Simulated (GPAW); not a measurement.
# Monolayer BP: density minus free atoms

Monolayer BP, with a = 3.216 Å in the plane. The map shows the electron density less that of free, spherical, neutral atoms set at the same places, in a plane through a B atom and its nearest P neighbour. It comes from a density by PBE in GPAW (a 600 eV cutoff and 10 × 10 × 1 k-points). The cell and the atoms were relaxed with PBE first. Red marks more electrons than in the free atoms, blue fewer; grey discs hide the 0.65 Å about each nucleus in or near the plane.

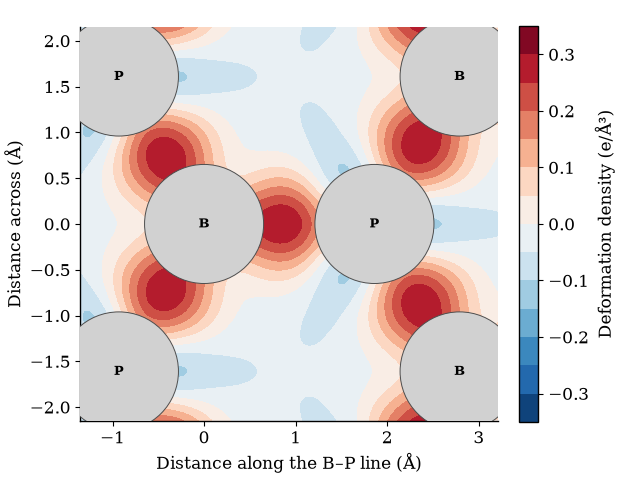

B and P are 1.86 Å apart, and the deformation density between them is highest about halfway, at 0.320 e/Å³. Such a ridge between two nuclei is what a covalent bond looks like: electrons are shared there.

Values given without a source come from calculations.

Measured cost: 5.1 s on 4 MPI ranks of Arm Neoverse V1, shared host (GPAW, SCF and density, PBE, BP, 2 atoms, k-mesh 10×10×1, cutoff 600 eV).
